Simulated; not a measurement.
# CH5ClZn: the cost of one run

Program: an electronic-structure code. Level of theory: RHF/def2-SVP. These are calculated values, not measurements.

### Step 1. The starting structure

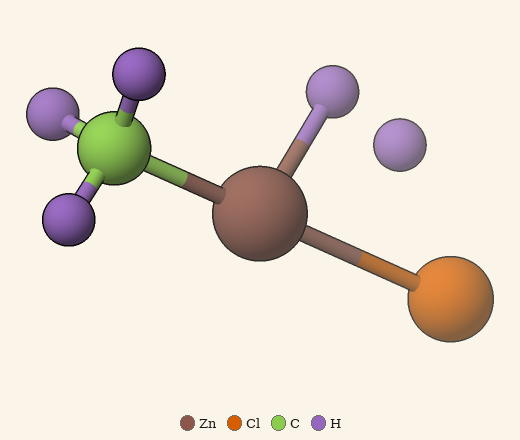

The starting structure, seen from a chosen angle (zinc brown, chlorine orange, carbon green, hydrogen purple).

Structure file:

```xyz
8

Zn    0.0000    0.0000    0.0000
Cl    0.0000    0.0000    2.5900
C     0.0000    0.0000   -1.9800
H     0.2799   -1.0082   -2.3505
H    -1.0131    0.2617   -2.3505
H     0.7332    0.7465   -2.3505
H     1.7100   -0.4746    0.5897
H     1.4552   -0.4039    1.5637
```

### Step 2. A restrained relaxation towards end A

Springs on the bonds that form and break draw the guess towards this end; the thresholds are loose.

input.yaml

```yaml
crystal:
  periodic: [false, false, false]
  atoms:
    - { symbol: Zn, position_ang: [0.0, 0.0, 0.0] }
    - { symbol: Cl, position_ang: [0.0, 0.0, 2.59] }
    - { symbol: C, position_ang: [0.0, 0.0, -1.98] }
    - { symbol: H, position_ang: [0.2799, -1.0082, -2.3505] }
    - { symbol: H, position_ang: [-1.0131, 0.2617, -2.3505] }
    - { symbol: H, position_ang: [0.7332, 0.7465, -2.3505] }
    - { symbol: H, position_ang: [1.71, -0.4746, 0.5897] }
    - { symbol: H, position_ang: [1.4552, -0.4039, 1.5637] }
basis:
  gaussian: { orbitals: def2-SVP }
hamiltonian:
  xc: hf
relax:
  f_tol: 0.15
  max_steps: 25
  restrain:
    - { distance: [0, 6], at: 2.77, k: 30.0 }
    - { distance: [7, 1], at: 2.57, k: 30.0 }
    - { distance: [0, 1], at: 2.24, k: 30.0 }
    - { distance: [7, 6], at: 0.66, k: 30.0 }
```

Run with:

```
$ dft run input.yaml --threads 1 --pin off --max-ram 2048MiB --backend cpu --events-out ev --progress --plain --runs-dir out
```

Q: Estimate wall time and peak memory on 1 thread of Arm Neoverse V1, shared host.

About 15 s, with a peak of 0.17 GiB.
